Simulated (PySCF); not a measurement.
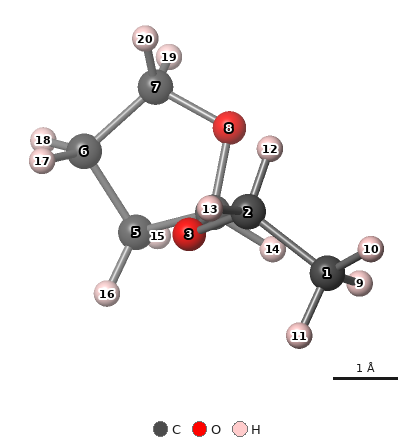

The structure as given in the input (ball-and-stick view, seen at a tilt; atoms are numbered from 1 in the order of the input). Bond lengths as drawn: C–C 1.53 to 1.62 Å, C–H 1.02 to 1.13 Å and C–O 1.37 to 1.40 Å.

NMR shielding calculation, with input and output: C6H12O2

- system: C6H12O2 (2-ethoxytetrahydrofuran)
- method: GIAO PBE0/pcSseg-1 NMR shielding, non-relativistic, gas phase (PySCF 2.14.0)

The geometry comes from this level: GFN2-xTB, MD frame at 625 fs, 400 K. It belongs to a series of runs on one base structure; here: MD frame at 625 fs, 400 K. Figures and captions count atoms from 1; the log counts them from 0 in places.

### What the program printed
```
coarse grid: 16128 points
cycle   1  E = -385.6109026330  dE =  1.062e+00  |g| = 7.368e-01  |ddm| = 3.778e+00
cycle   2  E = -385.5454467945  dE =  6.546e-02  |g| = 9.715e-01  |ddm| = 1.281e+00
cycle   3  E = -385.7112307627  dE = -1.658e-01  |g| = 7.731e-02  |ddm| = 7.907e-01
cycle   4  E = -385.7121261957  dE = -8.954e-04  |g| = 3.460e-02  |ddm| = 6.979e-02
cycle   5  E = -385.7123932475  dE = -2.671e-04  |g| = 7.366e-03  |ddm| = 3.083e-02
cycle   6  E = -385.7124018751  dE = -8.628e-06  |g| = 3.344e-03  |ddm| = 7.179e-03
cycle   7  E = -385.7124039021  dE = -2.027e-06  |g| = 3.644e-04  |ddm| = 2.776e-03
final grid: 154128 points
cycle   8  E = -385.7829967435  dE = -4.031e-05  |g| = 1.403e-02  |ddm| = 3.128e-02
cycle   9  E = -385.7829642926  dE =  3.245e-05  |g| = 1.950e-02  |ddm| = 2.093e-02
cycle  10  E = -385.7830334791  dE = -6.919e-05  |g| = 9.875e-04  |ddm| = 1.264e-02
cycle  11  E = -385.7830336874  dE = -2.083e-07  |g| = 2.056e-04  |ddm| = 1.069e-03
cycle  12  E = -385.7830336962  dE = -8.794e-09  |g| = 5.985e-05  |ddm| = 2.144e-04
cycle  13  E = -385.7830336967  dE = -4.791e-10  |g| = 3.145e-05  |ddm| = 6.404e-05
```

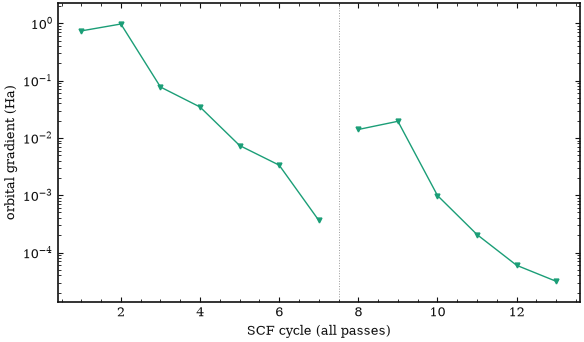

Convergence of the self-consistent field: orbital gradient against the SCF cycle. The dotted line marks the change from a coarse to the final integration grid. The first 7 cycles use a coarse grid, the final grid takes over at cycle 8, and the field converges after 13 cycles in all.

```
converged SCF energy = -385.7830336967

GIAO shielding tensors (ppm)
atom      isotropic    diamagn.    paramagn.     s11        s22        s33       span
  0 C      171.419     252.700     -81.281    149.353    178.219    186.685     37.332
  1 C      123.526     244.497    -120.970     83.434    121.684    165.461     82.026
  2 O      244.352     400.170    -155.818    198.577    234.189    300.290    101.712
  3 C       84.347     244.156    -159.809     57.798     86.355    108.888     51.090
  4 C      146.413     251.697    -105.283    128.393    144.792    166.055     37.662
  5 C      160.477     251.587     -91.110    140.193    166.442    174.797     34.604
  6 C      124.068     241.034    -116.966     81.364    116.177    174.662     93.299
  7 O      274.617     399.464    -124.847    221.599    267.297    334.954    113.355
  8 H       29.310      31.948      -2.639     24.335     30.017     33.577      9.243
  9 H       31.543      29.852       1.692     27.416     28.520     38.694     11.278
 10 H       30.045      28.495       1.550     26.062     28.093     35.980      9.918
 11 H       27.669      32.274      -4.606     21.305     29.445     32.255     10.950
 12 H       27.308      28.758      -1.450     21.115     28.033     32.775     11.660
 13 H       25.872      33.041      -7.169     20.793     26.751     30.072      9.279
 14 H       29.420      31.051      -1.631     25.015     26.819     36.424     11.410
 15 H       29.185      30.630      -1.446     25.172     27.160     35.222     10.049
 16 H       28.940      29.534      -0.595     25.055     26.340     35.425     10.370
 17 H       29.671      28.677       0.993     25.568     26.319     37.126     11.558
 18 H       27.161      28.610      -1.449     21.108     25.687     34.689     13.580
 19 H       29.135      30.871      -1.736     24.450     27.793     35.161     10.711
```

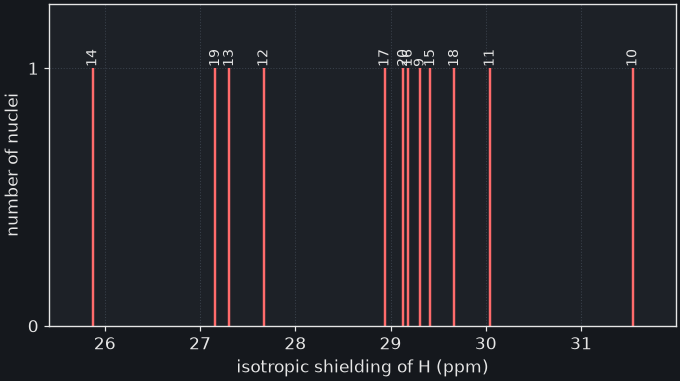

Isotropic shieldings of the hydrogen nuclei in this fixed geometry, labelled by atom number; shielding grows to the right, so chemical shift grows to the left. The least shielded is H14 (25.9 ppm), the most shielded H10 (31.5 ppm).

This output came from the following input.

### Input
```
{"job": {"kind": "nmr", "xc": "PBE0", "basis": "pcSseg-1", "pop": false}, "charge": 0, "multiplicity": 1}
C      2.632800    -1.617400     1.129100
C      1.584800    -0.533500     1.710500
O      0.213500    -0.815400     1.663300
C     -0.379500    -0.516900     0.449300
C     -1.907200    -0.727200     0.644700
C     -2.261600     0.629300     1.281900
C     -1.253500     1.540200     0.573500
O     -0.232100     0.789900     0.042200
H      2.312500    -1.837400     0.074300
H      3.635900    -1.293300     1.140600
H      2.408600    -2.557900     1.674000
H      1.725400     0.424000     1.225200
H      1.804800    -0.416300     2.811900
H      0.165900    -1.186200    -0.272300
H     -2.387900    -0.829200    -0.356500
H     -2.105900    -1.647400     1.230400
H     -2.147000     0.550400     2.389000
H     -3.317200     0.851600     1.081900
H     -1.757500     1.984000    -0.331700
H     -0.876200     2.328000     1.101100
```

The first line tells a small driver script what to run in PySCF; the rest is the geometry in Å.

Launched with:
```bash
OMP_NUM_THREADS=1 python <driver script> task.json out
```

### Summary

```tsv
quantity	value
outcome	converged
total energy	−385.783034 hartree
HOMO	−7.43 eV
LUMO	1.39 eV
dipole moment	0.63 D
isotropic shielding, C	84.3 to 171.4 ppm
isotropic shielding, O	244.4 to 274.6 ppm
isotropic shielding, H	25.9 to 31.5 ppm
hardware	1 CPU thread, shared host
wall time	70 s
peak memory	0.92 GiB
```

Hardware used: one thread of AMD EPYC. The machine was shared with other jobs.
